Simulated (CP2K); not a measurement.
# C2H6O (ethanol): PBE/DZVP-MOLOPT-SR-GTH (core potential)

Aim: the vertical ionisation energy of C2H6O (ethanol) at PBE/DZVP-MOLOPT-SR-GTH (core potential), from 2 runs. 

Program for the calculation: CP2K 2026.2.

### 1 The molecule

C2H6O has 9 atoms, charge 0, and is taken as a singlet. As SMILES, `CCO`. Geometry: relaxed at PBE0-D4/def2-TZVP. This is one conformer, not always the lowest.

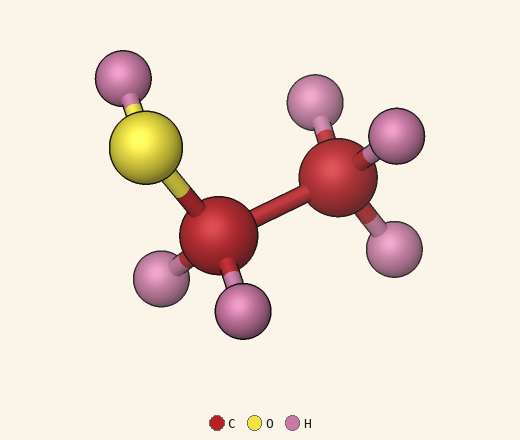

The structure, seen from a chosen angle (carbon red, oxygen yellow, hydrogen pink).

### 2 A single-point energy at PBE/DZVP-MOLOPT-SR-GTH (core potential)

Contents of run.inp:

```
&GLOBAL
    PROJECT_NAME run
    RUN_TYPE ENERGY
    PRINT_LEVEL MEDIUM
&END GLOBAL

&FORCE_EVAL
    METHOD Quickstep
    &DFT
        BASIS_SET_FILE_NAME BASIS_MOLOPT
        POTENTIAL_FILE_NAME GTH_POTENTIALS
        &QS
            METHOD GPW
            EPS_DEFAULT 1.0E-10
        &END QS
        &MGRID
            CUTOFF 400
            REL_CUTOFF 50
            NGRIDS 4
        &END MGRID
        &POISSON
            PERIODIC NONE
            POISSON_SOLVER MULTIPOLE
        &END POISSON
        &SCF
            SCF_GUESS ATOMIC
            EPS_SCF 1.0E-06
            MAX_SCF 40
            &OT
                MINIMIZER DIIS
                PRECONDITIONER FULL_ALL
            &END OT
            &OUTER_SCF
                EPS_SCF 1.0E-06
                MAX_SCF 5
            &END OUTER_SCF
        &END SCF
        &XC
            &XC_FUNCTIONAL PBE
            &END XC_FUNCTIONAL
        &END XC
        &PRINT
            &MOMENTS
                PERIODIC F
                REFERENCE COM
                MAX_MOMENT 1
            &END MOMENTS
            &MO_CUBES
                NLUMO 1
                NHOMO -1
                WRITE_CUBE F
            &END MO_CUBES
            &HIRSHFELD OFF
            &END HIRSHFELD
        &END PRINT
    &END DFT
    &SUBSYS
        &CELL
            ABC 9.4 9.8 10.1
            PERIODIC NONE
        &END CELL
        &COORD
            C      4.151850     5.489950     4.350550
            C      4.995650     4.318350     4.803650
            O      5.893750     4.656950     5.840550
            H      3.506250     5.203750     3.516050
            H      4.785850     6.319250     4.029950
            H      3.506650     5.846450     5.159750
            H      5.620550     3.961750     3.981450
            H      4.350450     3.480750     5.104550
            H      5.383250     4.987950     6.583950
        &END COORD
        &KIND C
            BASIS_SET DZVP-MOLOPT-SR-GTH-q4
            POTENTIAL GTH-PBE-q4
        &END KIND
        &KIND O
            BASIS_SET DZVP-MOLOPT-SR-GTH-q6
            POTENTIAL GTH-PBE-q6
        &END KIND
        &KIND H
            BASIS_SET DZVP-MOLOPT-SR-GTH-q1
            POTENTIAL GTH-PBE-q1
        &END KIND
    &END SUBSYS
&END FORCE_EVAL
```

Command:

```
$ OMP_NUM_THREADS=1 cp2k.psmp run.inp > run.out
```

Output:

```text
CP2K| version string:                                       CP2K version 2026.2
[...]
 GLOBAL| Method name                                                        CP2K
[...]
 GLOBAL| Run type                                                         ENERGY
[...]
 DFT| Spin restricted Kohn-Sham (RKS) calculation                            RKS
 DFT| Multiplicity                                                             1
[...]
 DFT| Charge                                                                   0
[...]
 FUNCTIONAL| PBE:
 QS| Method:                                                                 GPW
[...]
 QS| Density cutoff [a.u.]:                                                200.0
[...]
 QS| Relative density cutoff [a.u.]:                                        25.0
[...]
                             - Atoms:                                          9
[...]
                             - Spherical basis functions:                     69
[...]
 Number of electrons:                                                         20
[...]
     1 OT DIIS     0.15E+00    1.1     0.21655900       -28.5672530488 -2.86E+01
[...]
    26 OT DIIS     0.15E+00    1.2     0.00000064       -30.9660937665 -2.87E-11
  *** SCF run converged in    26 steps ***
[...]
  Overlap energy of the core charge distribution:               0.00000144023001
  Self energy of the core charge distribution:                -76.65906668574564
  Core Hamiltonian energy:                                     23.38311260987967
  Hartree energy:                                              31.50547767352988
  Exchange-correlation energy:                                 -9.19561880434702
  Total energy:                                               -30.96609376645309
[...]
                     Mulliken Population Analysis
 #  Atom  Element  Kind  Atomic population                           Net charge
       1     C        1          4.282288                             -0.282288
       2     C        1          4.078851                             -0.078851
       3     O        2          6.209906                             -0.209906
       4     H        3          0.911273                              0.088727
       5     H        3          0.911443                              0.088557
       6     H        3          0.918771                              0.081229
       7     H        3          0.908274                              0.091726
       8     H        3          0.914181                              0.085819
       9     H        3          0.865013                              0.134987
 # Total charge                             20.000000                  0.000000
[...]
  Dipole moment [Debye]
    X= -0.1620483E+01 Y=  0.2394485E+00 Z= -0.1364168E-01  Total=      1.6381355
[...]
 HOMO - LUMO gap [eV] :    8.729108
 ENERGY| Total FORCE_EVAL ( QS ) energy [hartree]            -30.966093766453092
[...]
```

It took 34 s on 1 thread of Arm Neoverse V1, shared host; peak memory 0.75 GiB.

### 3 The doublet cation

Contents of run.inp:

```
&FORCE_EVAL
  METHOD Quickstep
  &DFT
    BASIS_SET_FILE_NAME BASIS_MOLOPT
    POTENTIAL_FILE_NAME GTH_POTENTIALS
    CHARGE 1
    MULTIPLICITY 2
    SPIN_POLARIZED T
    &QS
      METHOD GPW
      EPS_DEFAULT 1.0E-10
    &END QS
    &MGRID
      CUTOFF 400
      REL_CUTOFF 50
      NGRIDS 4
    &END MGRID
    &POISSON
      PERIODIC NONE
      POISSON_SOLVER MULTIPOLE
    &END POISSON
    &SCF
      SCF_GUESS ATOMIC
      EPS_SCF 1.0E-06
      MAX_SCF 30
      &OT ON
        MINIMIZER DIIS
        PRECONDITIONER FULL_ALL
      &END OT
      &OUTER_SCF
        EPS_SCF 1.0E-06
        MAX_SCF 10
      &END OUTER_SCF
    &END SCF
    &XC
      &XC_FUNCTIONAL PBE
      &END XC_FUNCTIONAL
    &END XC
    &PRINT
      &MOMENTS
        PERIODIC F
        REFERENCE COM
        MAX_MOMENT 1
      &END MOMENTS
      &MO_CUBES
        NLUMO 3
        NHOMO -1
        WRITE_CUBE F
      &END MO_CUBES
      &HIRSHFELD OFF
      &END HIRSHFELD
    &END PRINT
  &END DFT
  &SUBSYS
    &CELL
      ABC [angstrom] 9.4 9.8 10.1
      PERIODIC NONE
    &END CELL
    &COORD
      C     -0.536400     0.571600    -0.468400
      C      0.307400    -0.600000    -0.015300
      O      1.205500    -0.261400     1.021600
      H     -1.182000     0.285400    -1.302900
      H      0.097600     1.400900    -0.789000
      H     -1.181600     0.928100     0.340800
      H      0.932300    -0.956600    -0.837500
      H     -0.337800    -1.437600     0.285600
      H      0.695000     0.069600     1.765000
    &END COORD
    &TOPOLOGY
      &CENTER_COORDINATES
      &END CENTER_COORDINATES
    &END TOPOLOGY
    &KIND C
      BASIS_SET DZVP-MOLOPT-SR-GTH-q4
      POTENTIAL GTH-PBE-q4
    &END KIND
    &KIND O
      BASIS_SET DZVP-MOLOPT-SR-GTH-q6
      POTENTIAL GTH-PBE-q6
    &END KIND
    &KIND H
      BASIS_SET DZVP-MOLOPT-SR-GTH-q1
      POTENTIAL GTH-PBE-q1
    &END KIND
  &END SUBSYS
&END FORCE_EVAL

&GLOBAL
  PROJECT_NAME run
  RUN_TYPE ENERGY
  PRINT_LEVEL MEDIUM
&END GLOBAL
```

Command:

```
$ OMP_NUM_THREADS=1 cp2k.psmp -i run.inp > run.out 2>&1
```

Output, cut to the lines that bear on the results:

```text
CP2K| version string:                                       CP2K version 2026.2
[...]
 GLOBAL| Method name                                                        CP2K
[...]
 GLOBAL| Run type                                                         ENERGY
[...]
 DFT| Spin unrestricted (spin-polarized) Kohn-Sham calculation               UKS
 DFT| Multiplicity                                                             2
[...]
 DFT| Charge                                                                   1
[...]
 FUNCTIONAL| PBE:
 QS| Method:                                                                 GPW
[...]
 QS| Density cutoff [a.u.]:                                                200.0
[...]
 QS| Relative density cutoff [a.u.]:                                        25.0
[...]
                             - Atoms:                                          9
[...]
                             - Spherical basis functions:                     69
[...]
 Number of electrons:                                                         10
[...]
     1 OT DIIS     0.15E+00    1.9     0.09773121       -28.2879615277 -2.83E+01
[...]
     4 OT DIIS     0.15E+00    2.0     0.00000083       -30.5903924305 -2.93E-09
  *** SCF run converged in     4 steps ***
[...]
  Overlap energy of the core charge distribution:               0.00000144023001
  Self energy of the core charge distribution:                -76.65906668574564
  Core Hamiltonian energy:                                     22.94002837626888
  Hartree energy:                                              31.94788110580718
  Exchange-correlation energy:                                 -8.81923666702468
  Total energy:                                               -30.59039243046426
[...]
                     Mulliken Population Analysis
 #  Atom  Element  Kind  Atomic population (alpha,beta) Net charge  Spin moment
       1     C        1         2.138137     2.005513    -0.143650     0.132623
       2     C        1         2.017173     1.930724     0.052103     0.086449
       3     O        2         3.216422     2.590191     0.193388     0.626231
       4     H        3         0.438943     0.426503     0.134554     0.012440
[...]
  Dipole moment [Debye]
    X= -0.1424512E+01 Y= -0.2253518E+00 Z=  0.6488524E+00  Total=      1.5814633
[...]
 HOMO - LUMO gap [eV] :    0.918020
 ENERGY| Total FORCE_EVAL ( QS ) energy [hartree]            -30.590392430464263
[...]
```

Run time: 71 s. Hardware: 1 thread of Arm Neoverse V1, shared host; peak memory 0.95 GiB.

### 4 Outcome

At PBE/DZVP-MOLOPT-SR-GTH (core potential):

| quantity | value |
| --- | --- |
| singlet C2H6O: total energy | -30.96609 Eh |
| singlet C2H6O: dipole moment | 1.64 D |
| singlet C2H6O: HOMO energy | -6.11 eV |
| singlet C2H6O: LUMO energy | 2.62 eV |
| singlet C2H6O: HOMO–LUMO gap | 8.73 eV |
| doublet cation: total energy | -30.59039 Eh |
| doublet cation: HOMO energy (highest over α and β) | -15.08 eV |
| doublet cation: LUMO energy (lowest over α and β) | -14.16 eV |
| doublet cation: ⟨S²⟩ | 0.753 |
| vertical ionisation energy (to the doublet cation) | 10.223 eV |

**Reading.** The vertical ionisation energy comes to 10.22 eV (236 kcal/mol). −ε(HOMO) before ionisation, 6.11 eV, is 4.11 eV below this ionisation energy.
